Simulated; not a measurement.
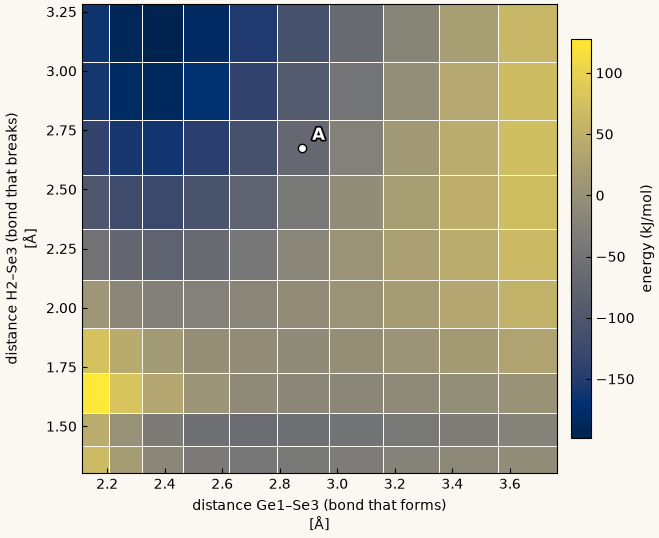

The reacting system GeH₄Se (fragments GeH₂ + H₂Se where the first distance is long, GeH₄Se where the second is long). 
- First axis: distance Ge1–Se3 (bond that forms). Second axis: distance H2–Se3 (bond that breaks).
- Relaxed at each point: all other coordinates.
- The scan uses a 10 × 10 grid.
- Points are written as (first, second).
- Energies are in kJ/mol, from a guessed transition structure relaxed with its forming and breaking bonds held.
- Energies and slopes of some neighbouring points disagree (a jump in structure or state, or too coarse a mesh). The reference is spin-restricted, so regions where a bond is pulled apart into radicals lie too high.
- Theory: RKS B3LYP-D4/def2-SVP.

The picture shows one coloured cell a grid point, the point A.

> Is A at rest? If not, where is it pushed?

A, at (2.879 Å, 2.674 Å), is not a stationary point. The computed force is 240 kJ/mol for each Å towards smaller values of the first coordinate and 117 kJ/mol for each Å towards larger values of the second coordinate.

Cost: the run behind this (6 atoms in its input) took 42 min of wall time on one thread of Arm Neoverse N1. The command was `dft run input.yaml --threads 1 --pin off --max-ram 2560MiB --backend cpu --events-out ev --progress --plain --runs-dir out`. The host was shared with other jobs. The program was a development build.
